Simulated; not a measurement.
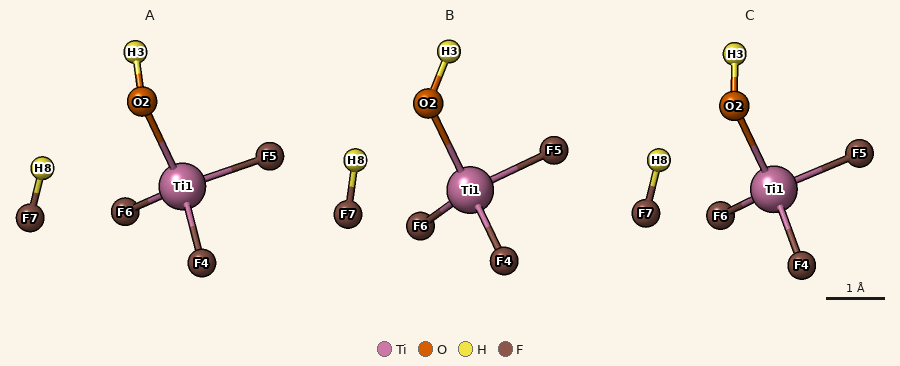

3 geometries from one relaxation of TiH2OF4, in shuffled order. Style: ball-and-stick. Shown at a tilt.

The run was meant to prepare an end point of a later path (reaction) calculation, from a guessed geometry; whether the relaxed structure still is that end point isn't judged here.

Theory: RKS revPBE-D4/def2-SVP. Settings: no spin polarisation; force threshold 0.03 eV/Å; at most 50 steps.

Order the frames from highest to lowest energy.

A, C, B. They are steps 0, 3, 10, at +4.85 kcal/mol, +0.66 kcal/mol relative to the last. Over 10 geometry steps the energy falls by 4.85 kcal/mol. The largest force component goes from 1.3 to 0.021 eV/Å. H3 moves most after the best rigid fit: 0.42 Å. By element the largest moves are H 0.42 Å, F 0.36 Å, O 0.26 Å, Ti 0.23 Å. Some distances before and after: Ti1–F7 3.023 → 2.448 Å, Ti1–H8 2.950 → 2.433 Å, Ti1–O2 1.880 → 1.849 Å, F7–H8 0.933 → 0.963 Å. Among the angles between lasting bonds that change: Ti1–O2–H3 120.5° → 126.9°, O2–Ti1–F5 106.5° → 100.1°, O2–Ti1–F4 111.3° → 115.9°. Among other motions, groups turn about Ti1–O2 by about 55°.

Limits of the set-up: the start holds two separate molecules, 2.2 Å apart at their closest, whose relative position is a soft coordinate.

Time and hardware: the revPBE-D4/def2-SVP relaxation behind this (8 atoms in its input) took 15 s (wall time) on 4 threads of Arm Neoverse V2, with a peak memory of 0.17 GiB. The command was `dft run input.yaml --threads 4 --pin off --max-ram 5120MiB --backend cpu --events-out ev --progress --plain --runs-dir out`. The host was shared with other jobs. The program was a development build.
